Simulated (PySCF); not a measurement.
**C6H7P: density, localisation and related maps**

Input

```
{"job": {"kind": "uv", "xc": "CAM-B3LYP", "basis": "def2-SVPD", "nstates": 5, "ntriplets": 2}, "charge": 0, "multiplicity": 1}
P      3.922035     0.589620    -0.316259
C      2.435542     0.078257    -0.030172
C      1.062074    -0.233925     0.012414
C      0.233915    -1.286399    -0.169547
C     -1.196321    -0.946199    -0.171437
C     -1.232197     0.558430     0.190241
C      0.231637     1.123548     0.055112
H      0.801177    -2.285281     0.032924
H     -1.693111    -0.982335    -1.276015
H     -1.801793    -2.057867     0.374697
H     -1.841583     0.649457     1.149207
H     -1.930224     1.055941    -0.675240
H      0.483217     1.904837    -0.625464
H      0.463082     1.580008     1.107015
```

Command:

```sh
OMP_NUM_THREADS=1 python probes_run.py task.json out
```

Geometry: GFN2-xTB, normal-mode sample at 1000 K.

Level of theory: PySCF 2.14.0, CAM-B3LYP/def2-SVPD, SCF density, gas phase.

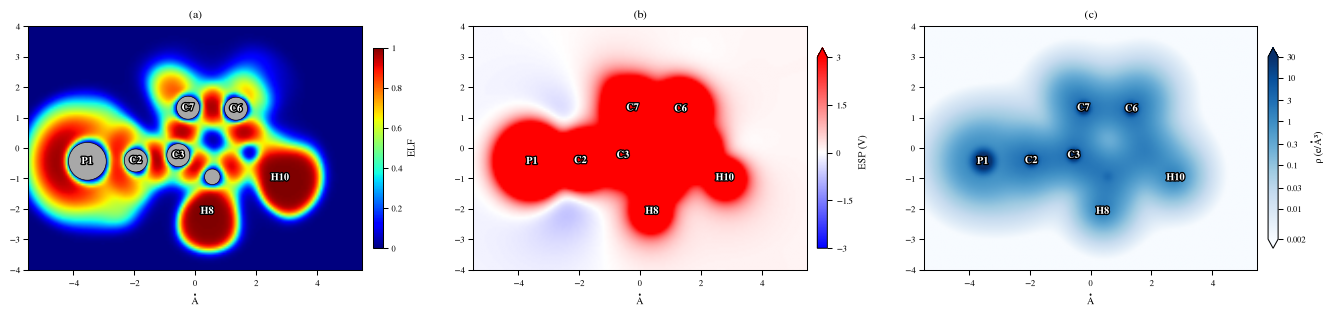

Figure 1. (a) electron localisation function; (b) molecular electrostatic potential; (c) total electron density on the plane of atoms C3, C7 and C6. Grey discs cover the atomic cores in the ELF map.

Question: Read the bonding off the picture.

Answer:
- The section cuts through P, C and H sites.
- C–P (1.60 Å): the density is about 1.5 e/Å³ at the midpoint; the ELF peaks at about 0.85 between the atoms: a covalent bond.
- C–C (1.41 Å): ρ is about 2 e/Å³ halfway; the ELF peaks at about 0.95 between the atoms (localised, covalent bonding).
- C–C (1.57 Å): ρ at the midpoint is about 1.5 e/Å³; the ELF peaks at about 0.95 between the atoms: localised, covalent bonding.
- The ELF also peaks beside P1, away from the bonds: lone-pair regions.
- In this plane, outside the dense part of the molecule, the potential is most negative (−0.7 V) near C2.

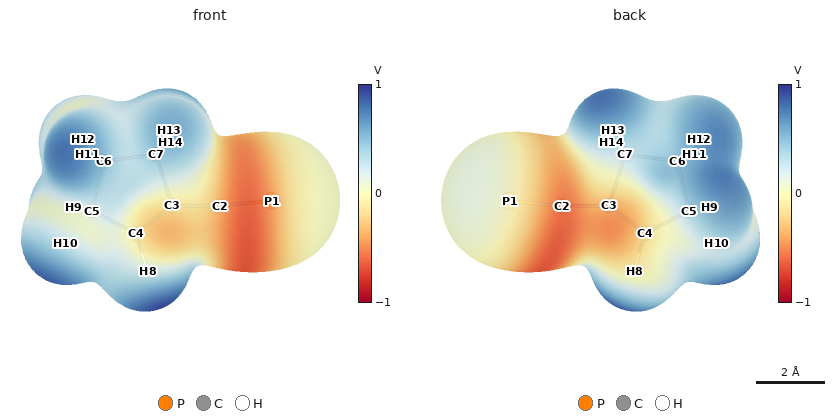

Figure 2. The electrostatic potential painted on the density surface at 0.002 e/bohr³, seen from the front and from behind; the colour scale runs from red (negative) to blue (positive).

Question: Describe the electrostatic potential map.

Answer: The most negative region (about −0.7 V) lies over P1 and C2, the most positive (about +0.9 V) over H8 and H10.

Question: How polar is the molecule by this calculation?

Answer: Its dipole moment is 1.64 D.

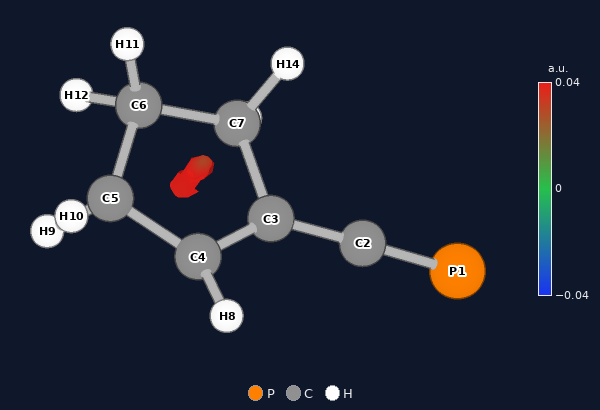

Figure 3. Non-covalent interaction (NCI) plot: the surface where the reduced density gradient is 0.5, for densities under 0.05 a.u., coloured by sign(λ₂)ρ; seen at a tilt.

Question: Identify the weak interactions.

Answer: Inside the ring or cage of C3, C4, C5, C6 and C7: steric crowding (red).

The TDDFT CAM-B3LYP/def2-SVPD run behind this (14 atoms in its input) took 50 s of wall time on one thread of AMD EPYC 7R43, with a peak memory of 0.94 GiB. The host was shared with other jobs, which can slow a run.
